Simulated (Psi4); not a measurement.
# Geometry relaxation, with input and output: N$_{2}$ (part 1 of 3)

N$_{2}$, computed with SVWN-RPA/6-31G*, RKS (Psi4 1.11).

The geometry comes from this level: PBE0-D4/def2-TZVP.

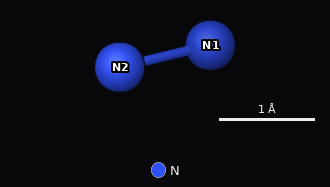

The structure as given in the input (ball-and-stick view, seen at a tilt; atoms are numbered from 1 in the order of the input).

## The input (calc.inp)
```
memory 1600 MB

molecule geom {
  0 1
  N
  N 1 1.089558
  units angstrom
  symmetry c1
}

set globals {
  basis        6-31G*
  geom_maxiter 60
}

opt("svwn")
print_variables()
```

Run on 1 thread of AMD EPYC (Zen 5), 128 GiB of memory available, shared host.

Command:
```bash
psi4 -i calc.inp -o calc.out -n 1
```

## Output
```
Psi4 1.11 release

gradient() will perform analytic gradient computation.

   => Loading Basis Set <=

    Name: 6-31G*
    Role: ORBITAL
    Keyword: BASIS

         ---------------------------------------------------------
                                   SCF
                              RKS Reference
                        1 Threads,   1525 MiB Core
         ---------------------------------------------------------

  ==> Geometry <==

    Molecular point group: c1
    Full point group: D_inf_h

    Geometry (in Angstrom), charge = 0, multiplicity = 1:

       Center              X                  Y                   Z               Mass
    ------------   -----------------  -----------------  -----------------  -----------------
         N            0.000000000000     0.000000000000    -0.544779000000    14.003074004430
         N            0.000000000000     0.000000000000     0.544779000000    14.003074004430

  Running in c1 symmetry.

  Rotational constants: A = ************  B =      2.02816  C =      2.02816 [cm^-1]
  Rotational constants: A = ************  B =  60802.73338  C =  60802.73338 [MHz]
  Nuclear repulsion =   23.798350636524169

  Charge       = 0
  Multiplicity = 1
  Electrons    = 14
  Nalpha       = 7
  Nbeta        = 7

  ==> Algorithm <==

  SCF Algorithm Type is DF.
  DIIS enabled.
  MOM disabled.
  Fractional occupation disabled.
  Guess Type is SAD.
  Energy threshold   = 1.00e-08
  Density threshold  = 1.00e-08
  Integral threshold = 1.00e-12

  ==> Primary Basis <==

  Basis Set: 6-31G*
    Blend: 6-31G*
    Number of shells: 12
    Number of basis functions: 30
    Number of Cartesian functions: 30
    Spherical Harmonics?: false
    Max angular momentum: 2

  ==> DFT Potential <==

   => LibXC <=

    Version 7.1.2

   => Composite Functional: SVWN <=

    Slater exchange
    Vosko, Wilk & Nusair (VWN5_RPA)

    Deriv               =              1
    GGA                 =          FALSE
    Meta                =          FALSE

    Exchange Hybrid     =          FALSE
    MP2 Hybrid          =          FALSE

   => Exchange Functionals <=

    1.0000         XC_LDA_X

   => Correlation Functionals <=

    1.0000   XC_LDA_C_VWN_RPA

   => LibXC Density Thresholds  <==

    XC_LDA_C_VWN_RPA:  1.00E-15
    XC_LDA_X:  1.00E-15

   => Molecular Quadrature <=

    Radial Scheme          =       TREUTLER
    Pruning Scheme         =           NONE
    Nuclear Scheme         =       TREUTLER

    Blocking Scheme        =         OCTREE
    BS radius alpha        =              1
    Pruning alpha          =              1
    Radial Points          =             75
    Spherical Points       =            302
    Total Points           =          41864
    Total Blocks           =            370
    Max Points             =            250
    Max Functions          =             30
    Weights Tolerance      =       1.00E-15

   => Loading Basis Set <=

    Name: (6-31G* AUX)
    Role: JKFIT
    Keyword: DF_BASIS_SCF

  ==> Integral Setup <==

  DFHelper Memory: AOs need 0.001 GiB; user supplied 1.109 GiB.
  SCF_SUBTYPE=INCORE selected. In-core MEM_DF algorithm will be used.
  Using in-core AOs.

  ==> MemDFJK: Density-Fitted J/K Matrices <==

    J tasked:                   Yes
    K tasked:                    No
    wK tasked:                   No
    Memory [MiB]:              1135
    Algorithm:                 Core
    Schwarz Cutoff:           1E-12
    Mask sparsity (%):       0.0000
    Fitting Condition:        1E-10

   => Auxiliary Basis Set <=

  Basis Set: (6-31G* AUX)
    Blend: CC-PVDZ-JKFIT
    Number of shells: 48
    Number of basis functions: 162
    Number of Cartesian functions: 162
    Spherical Harmonics?: false
    Max angular momentum: 3

  Cached 100.0% of DFT collocation blocks in 0.009 [GiB].

  Minimum eigenvalue in the overlap matrix is 4.1862303331E-03.
  Reciprocal condition number of the overlap matrix is 7.8118072701E-04.
    Using symmetric orthogonalization.

  ==> Pre-Iterations <==

  SCF Guess: Superposition of Atomic Densities via on-the-fly atomic UHF (no occupation information).

   -------------------------
    Irrep   Nso     Nmo
   -------------------------
     A         30      30
   -------------------------
    Total      30      30
   -------------------------

  ==> Iterations <==

                           Total Energy        Delta E     RMS |[F,P]|

   @DF-RKS iter SAD:  -108.54293234501910   -1.08543e+02   0.00000e+00
   @DF-RKS iter   1:  -108.85811085448850   -3.15179e-01   1.13239e-02 ADIIS/DIIS
   @DF-RKS iter   2:  -108.87782645471596   -1.97156e-02   9.37482e-03 ADIIS/DIIS
   @DF-RKS iter   3:  -108.91389345226530   -3.60670e-02   2.35500e-04 ADIIS/DIIS
   @DF-RKS iter   4:  -108.91391578721881   -2.23350e-05   3.50048e-05 DIIS
   @DF-RKS iter   5:  -108.91391621559413   -4.28375e-07   2.15203e-06 DIIS
   @DF-RKS iter   6:  -108.91391621731808   -1.72395e-09   6.73506e-08 DIIS
   @DF-RKS iter   7:  -108.91391621732021   -2.13163e-12   1.05497e-09 DIIS
  Energy and wave function converged.

  ==> Post-Iterations <==

   Electrons on quadrature grid:
      Ntotal   =   14.0000001752 ; deviation = 1.752e-07

    Orbital Energies [Eh]
    ---------------------

    Doubly Occupied:

       1A    -13.995492     2A    -13.994041     3A     -1.056252
       4A     -0.499134     5A     -0.447321     6A     -0.447321
       7A     -0.386488

    Virtual:

       8A     -0.080941     9A     -0.080941    10A      0.368797
      11A      0.523089    12A      0.530396    13A      0.530396
      14A      0.581680    15A      0.678570    16A      0.678570
      17A      0.723521    18A      1.184154    19A      1.358679
      20A      1.358679    21A      1.473573    22A      1.473573
      23A      1.853239    24A      1.853239    25A      2.326660
      26A      2.510728    27A      2.510728    28A      2.737072
      29A      3.189881    30A      3.503902

    Final Occupation by Irrep:
              A
    DOCC [     7 ]
    NA   [     7 ]
    NB   [     7 ]

  @DF-RKS Final Energy:  -108.91391621732021

   => Energetics <=

    Nuclear Repulsion Energy =             23.7983506365241695
    One-Electron Energy =                -194.7764550623170408
    Two-Electron Energy =                  75.1287794636458557
    DFT Exchange-Correlation Energy =     -13.0645912551731858
    Empirical Dispersion Energy =           0.0000000000000000
    VV10 Nonlocal Energy =                  0.0000000000000000
    Total Energy =                       -108.9139162173202067

Computation Completed

Properties will be evaluated at   0.000000,   0.000000,   0.000000 [a0]

Properties computed using the SCF density matrix

 Multipole Moments:

 ------------------------------------------------------------------------------------
     Multipole            Electronic (a.u.)      Nuclear  (a.u.)        Total (a.u.)
 ------------------------------------------------------------------------------------

 L = 1.  Multiply by 2.5417464519 to convert [e a0] to [Debye]
 Dipole X            :          0.0000000            0.0000000            0.0000000
 Dipole Y            :         -0.0000000            0.0000000           -0.0000000
 Dipole Z            :         -0.0000001            0.0000000           -0.0000001
 Magnitude           :                                                    0.0000001

 ------------------------------------------------------------------------------------

	total time  =          0 seconds =       0.00 minutes

         ------------------------------------------------------------
                                   SCF GRAD
         ------------------------------------------------------------

  ==> Geometry <==

    Molecular point group: c1
    Full point group: D_inf_h

    Geometry (in Angstrom), charge = 0, multiplicity = 1:

       Center              X                  Y                   Z               Mass
    ------------   -----------------  -----------------  -----------------  -----------------
         N            0.000000000000     0.000000000000    -0.544779000000    14.003074004430
         N            0.000000000000     0.000000000000     0.544779000000    14.003074004430

  Nuclear repulsion =   23.798350636524169

  ==> Basis Set <==

  Basis Set: 6-31G*
    Blend: 6-31G*
    Number of shells: 12
    Number of basis functions: 30
    Number of Cartesian functions: 30
    Spherical Harmonics?: false
    Max angular momentum: 2

  ==> DFJKGrad: Density-Fitted SCF Gradients <==

    Gradient:                    1
    J tasked:                  Yes
    K tasked:                   No
    wK tasked:                  No
    Integrals threads:           1
    Memory [MiB]:             1144
    Schwarz Cutoff:          1E-12
    Fitting Condition:       1E-10

   => Auxiliary Basis Set <=

  Basis Set: (6-31G* AUX)
    Blend: CC-PVDZ-JKFIT
    Number of shells: 48
    Number of basis functions: 162
    Number of Cartesian functions: 162
    Spherical Harmonics?: false
    Max angular momentum: 3

   => Molecular Quadrature <=

    Radial Scheme          =       TREUTLER
    Pruning Scheme         =           NONE
    Nuclear Scheme         =       TREUTLER

    Blocking Scheme        =         OCTREE
    BS radius alpha        =              1
    Pruning alpha          =              1
    Radial Points          =             75
    Spherical Points       =            302
    Total Points           =          41864
    Total Blocks           =            370
    Max Points             =            250
    Max Functions          =             30
    Weights Tolerance      =       1.00E-15

  -Total Gradient:
     Atom            X                  Y                   Z
    ------   -----------------  -----------------  -----------------
       1       -0.000000000000    -0.000000000000     0.064690480478
       2       -0.000000000000     0.000000000000    -0.064690480478

	total time  =          0 seconds =       0.00 minutes

    			-----------------------------------------

    			 OPTKING 3.0: for geometry optimizations

    			        with contributions from

    			-----------------------------------------

	                            ===> Fragment 1 <==

	 Z (Atomic Numbers)          Masses                          Geom
	       7.000000            14.003074          0.00000000  0.00000000 -1.02948311
	       7.000000            14.003074          0.00000000  0.00000000  1.02948311

	 - Coordinate -           - BOHR/RAD -       - ANG/DEG -
	 R(1,2)           =         2.058966           1.089558

	        --- Internal Coordinate Step in ANG or DEG, aJ/ANG or AJ/DEG ---
	-------------------------------------------------------------------------------
	           Coordinate      Previous         Force          Change          New
	           ----------      --------        ------          ------        ------
	               R(1,2)       1.08956        0.53297        0.01822       1.10778
	-------------------------------------------------------------------------------

	                                 ==> Convergence Check <==

	Measures of convergence in internal coordinates in au.

	Criteria marked as inactive (o), active & met (*), and active & unmet ( ).

	----------------------------------------------------------------------------------------------~
	   Step    Total Energy     Delta E     Max Force     RMS Force      Max Disp      RMS Disp   ~
	----------------------------------------------------------------------------------------------~
	  Convergence Criteria     1.00e-06 *    3.00e-04 *             o    1.20e-03 *             o~
	----------------------------------------------------------------------------------------------~
	     1    -108.91391622   -1.09e+02      6.47e-02      6.47e-02 o    3.44e-02      3.44e-02 o  ~
	----------------------------------------------------------------------------------------------

Next Geometry in Ang
	Fragment 1 (Ang)

	    N   0.0000000000   0.0000000000  -0.5538881749
	    N   0.0000000000   0.0000000000   0.5538881749

    Structure for next step:
    Molecular point group: c1
    Full point group: D_inf_h

    Geometry (in Angstrom), charge = 0, multiplicity = 1:

    N
    N             1    1.107776

gradient() will perform analytic gradient computation.

  ==> Geometry <==

    Molecular point group: c1
    Full point group: D_inf_h

    Geometry (in Angstrom), charge = 0, multiplicity = 1:

       Center              X                  Y                   Z               Mass
    ------------   -----------------  -----------------  -----------------  -----------------
         N            0.000000000000     0.000000000000    -0.553888174918    14.003074004430
         N            0.000000000000     0.000000000000     0.553888174918    14.003074004430

  Running in c1 symmetry.

  Rotational constants: A = ************  B =      1.96200  C =      1.96200 [cm^-1]
  Rotational constants: A = ************  B =  58819.27036  C =  58819.27036 [MHz]
  Nuclear repulsion =   23.406965969847175

  Charge       = 0
  Multiplicity = 1
  Electrons    = 14
  Nalpha       = 7
  Nbeta        = 7

  ==> Algorithm <==

  SCF Algorithm Type is DF.
  DIIS enabled.
  MOM disabled.
  Fractional occupation disabled.
  Guess Type is READ.
  Energy threshold   = 1.00e-08
  Density threshold  = 1.00e-08
  Integral threshold = 1.00e-12

   => Molecular Quadrature <=

    Radial Scheme          =       TREUTLER
    Pruning Scheme         =           NONE
    Nuclear Scheme         =       TREUTLER

    Blocking Scheme        =         OCTREE
    BS radius alpha        =              1
    Pruning alpha          =              1
    Radial Points          =             75
    Spherical Points       =            302
    Total Points           =          41872
    Total Blocks           =            372
    Max Points             =            251
    Max Functions          =             30
    Weights Tolerance      =       1.00E-15

   => Loading Basis Set <=

    Name: 6-31G*
    Role: ORBITAL
    Keyword: BASIS

  Reading orbitals from file s0/calc.geom.358356.180.npy, no projection.

   => Auxiliary Basis Set <=

  Basis Set: (6-31G* AUX)
    Blend: CC-PVDZ-JKFIT
    Number of shells: 48
    Number of basis functions: 162
    Number of Cartesian functions: 162
    Spherical Harmonics?: false
    Max angular momentum: 3

  Cached 100.0% of DFT collocation blocks in 0.009 [GiB].

  Minimum eigenvalue in the overlap matrix is 4.5290104587E-03.
  Reciprocal condition number of the overlap matrix is 8.5109113119E-04.
    Using symmetric orthogonalization.

  ==> Pre-Iterations <==

  SCF Guess: Orbitals guess was supplied from a previous computation.

   -------------------------------------------------------
    Irrep   Nso     Nmo     Nalpha   Nbeta   Ndocc  Nsocc
   -------------------------------------------------------
     A         30      30       7       7       7       0
   -------------------------------------------------------
    Total      30      30       7       7       7       0
   -------------------------------------------------------

  ==> Iterations <==

                           Total Energy        Delta E     RMS |[F,P]|

   @DF-RKS iter   0:  -108.89792460525580   -1.08898e+02   2.79492e-03
   @DF-RKS iter   1:  -108.91504016146726   -1.71156e-02   4.72808e-04 ADIIS/DIIS
   @DF-RKS iter   2:  -108.91508588251453   -4.57210e-05   3.38097e-04 ADIIS/DIIS
   @DF-RKS iter   3:  -108.91513172595891   -4.58434e-05   2.47108e-05 DIIS
   @DF-RKS iter   4:  -108.91513196026992   -2.34311e-07   2.80255e-06 DIIS
   @DF-RKS iter   5:  -108.91513196364654   -3.37663e-09   1.71491e-07 DIIS
   @DF-RKS iter   6:  -108.91513196359524    5.13012e-11   4.19775e-07 DIIS
   @DF-RKS iter   7:  -108.91513196365685   -6.16041e-11   7.87501e-10 DIIS
  Energy and wave function converged.

  ==> Post-Iterations <==

   Electrons on quadrature grid:
      Ntotal   =   14.0000002658 ; deviation = 2.658e-07

    Final Occupation by Irrep:
              A
    DOCC [     7 ]
    NA   [     7 ]
    NB   [     7 ]

  @DF-RKS Final Energy:  -108.91513196365685

   => Energetics <=

    Nuclear Repulsion Energy =             23.4069659698471746
    One-Electron Energy =                -194.0277229270642181
    Two-Electron Energy =                  74.7472261478289965
    DFT Exchange-Correlation Energy =     -13.0416011542687862
    Empirical Dispersion Energy =           0.0000000000000000
    VV10 Nonlocal Energy =                  0.0000000000000000
    Total Energy =                       -108.9151319636568473

Computation Completed

Properties will be evaluated at   0.000000,   0.000000,   0.000000 [a0]

Properties computed using the SCF density matrix

 Multipole Moments:

 ------------------------------------------------------------------------------------
     Multipole            Electronic (a.u.)      Nuclear  (a.u.)        Total (a.u.)
 ------------------------------------------------------------------------------------

 L = 1.  Multiply by 2.5417464519 to convert [e a0] to [Debye]
 Dipole X            :         -0.0000000            0.0000000           -0.0000000
 Dipole Y            :         -0.0000000            0.0000000           -0.0000000
 Dipole Z            :         -0.0000000            0.0000000           -0.0000000
 Magnitude           :                                                    0.0000000

 ------------------------------------------------------------------------------------

	total time  =          1 seconds =       0.02 minutes

         ------------------------------------------------------------
                                   SCF GRAD
         ------------------------------------------------------------
```

Cost: the Psi4 run behind this (2 atoms in its input) took 3.9 s of wall time on one thread of AMD EPYC 9R45 (Zen 5). The machine was shared with other jobs, which can slow a run.
